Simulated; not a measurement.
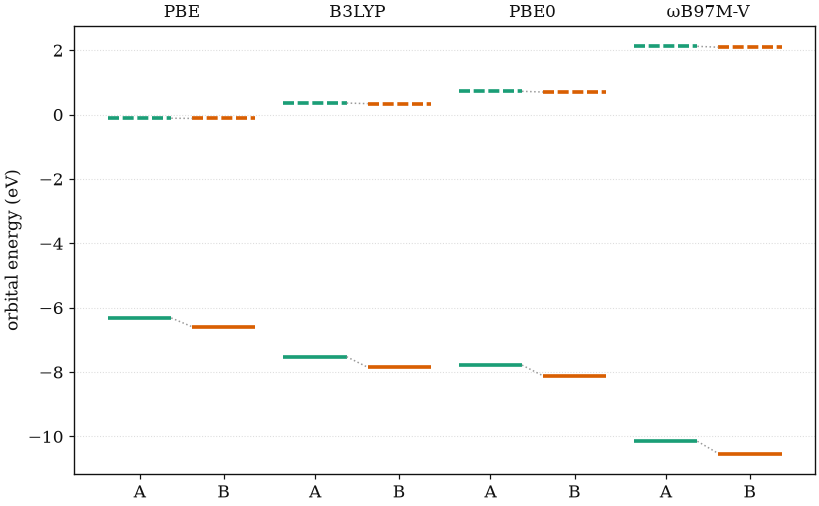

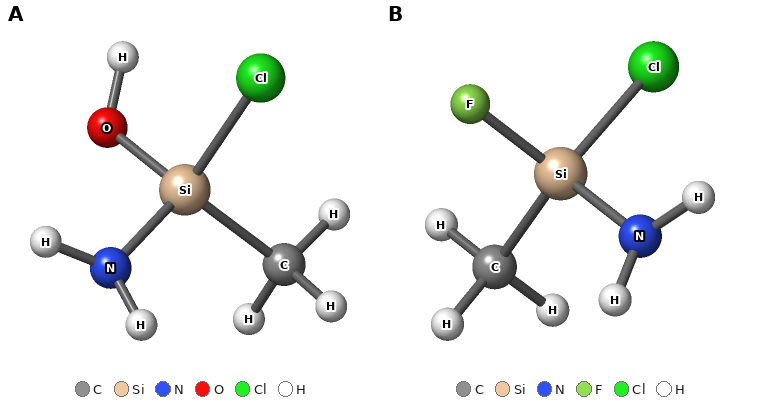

One change: A, CH₆ClNOSi (SMILES C[Si@](N)(O)Cl), becomes B, CH₅ClFNSi (SMILES C[Si@](N)(F)Cl). OH on Si is replaced by F. HOMO (solid) and LUMO (dashed) computed in def2-TZVPP at PBE0-D4/def2-TZVP geometries, both minima by their frequencies, gas phase. Empty levels above zero depend strongly on the basis.

**What does the change do to HOMO and LUMO?**

PBE: the HOMO falls by 0.28 eV, the LUMO hardly moves, and the separation goes from 6.21 to 6.48 eV. B3LYP: the HOMO falls by 0.33 eV, the LUMO falls by 0.02 eV, and the separation goes from 7.88 to 8.19 eV. PBE0: the HOMO falls by 0.33 eV, the LUMO falls by 0.02 eV, and the separation goes from 8.51 to 8.82 eV. ωB97M-V: the HOMO falls by 0.38 eV, the LUMO falls by 0.03 eV, and the separation goes from 12.27 to 12.63 eV.

**Do the functionals agree on the effect?**

They agree on the direction for both levels; the HOMO shift lies between −0.38 and −0.28 eV and the LUMO shift between −0.03 and −0.01 eV, while the separations themselves differ by up to 6.2 eV between functionals.
